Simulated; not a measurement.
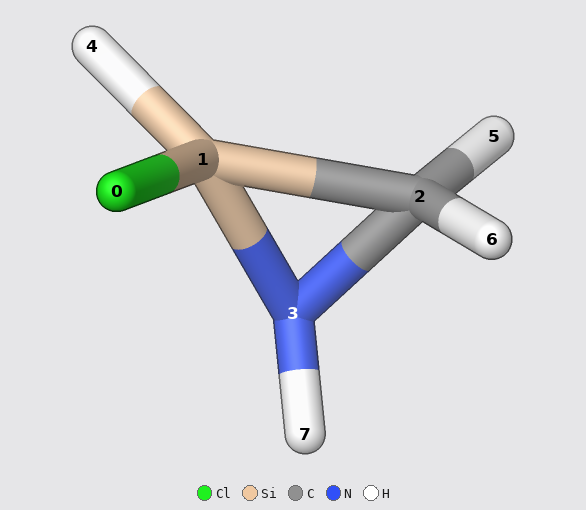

The picture shows the input geometry. Atoms are numbered from 0, in the order of the input.

Input:

```yaml
crystal:
  periodic: [false, false, false]
  atoms:
    - {symbol: Cl, position_ang: [-2.271807, 1.056221, -0.416518]}
    - {symbol: Si, position_ang: [-0.303504, 0.566040, -0.675781]}
    - {symbol: C, position_ang: [0.629234, -0.046068, 0.761771]}
    - {symbol: N, position_ang: [0.269524, -0.991899, -0.355129]}
    - {symbol: H, position_ang: [0.202864, 1.287107, -1.854180]}
    - {symbol: H, position_ang: [1.697930, 0.075482, 0.920681]}
    - {symbol: H, position_ang: [0.068373, -0.150893, 1.690658]}
    - {symbol: H, position_ang: [-0.200313, -1.853192, -0.127204]}
basis:
  gaussian: {orbitals: "6-31G*"}
hamiltonian: {xc: {name: PBE}}
md: {timestep: 1 fs, n_steps: 30, ensemble: nvt_nose_hoover, temperature: 1000, initial_velocities: maxwell_boltzmann, seed: 990}
```

Command:

```sh
dft run in.yaml --threads 2 --pin off --events-out ev --progress --plain --max-ram 4352MiB
```

What the program printed (its end):

```
mean field -22978.68632932 eV, -844.4511470894 hartree, gradient 8.2e-6 eV, S^2 0.000000; 1 other end points of the search recorded, 0 dependent functions left out
the calculation of the forces begins
reference -22978.68635924 eV, -844.4511481891 hartree; 24, 24 occupied and 52, 52 virtual orbitals, 952 factors
md step    30: t =    30.00 fs  T =   412.2 K  F+E_penalty+E_count = -22978.68632932 eV  E_kin = 0.319724 eV  conserved = -22978.38403704 eV  (50 SCF iters)
Total energy: -22978.68635924 eV, -844.4511481891 hartree
Atom 0 at    -2.316312     1.071412    -0.401810 Å, force     0.679438    -0.253069    -0.108574 eV/Å
Atom 1 at    -0.260168     0.585742    -0.721136 Å, force    -1.161961    -0.279135     0.468970 eV/Å
Atom 2 at     0.587079    -0.121789     0.748381 Å, force     4.370788     2.882560     1.087136 eV/Å
Atom 3 at     0.334245    -1.020252    -0.289085 Å, force     0.514784     1.024876    -2.971925 eV/Å
Atom 4 at     0.126107     1.381850    -1.892392 Å, force     0.361811    -0.102029    -0.315436 eV/Å
Atom 5 at     1.757162     0.116202     0.940602 Å, force    -2.304637    -0.518022    -0.094726 eV/Å
Atom 6 at     0.021576    -0.118127     1.639233 Å, force    -0.859711    -0.181313     1.560746 eV/Å
Atom 7 at    -0.175285    -1.808329    -0.069267 Å, force    -1.600510    -2.573868     0.373808 eV/Å
Dipole moment:     0.179791    -0.119264     0.056962 e Å
```

The run converged.

Run time: the run behind this (8 atoms in its input) needed 44 s (wall time) on 2 threads of Intel Xeon Platinum 8259CL. The host was shared, and the program was a development build.
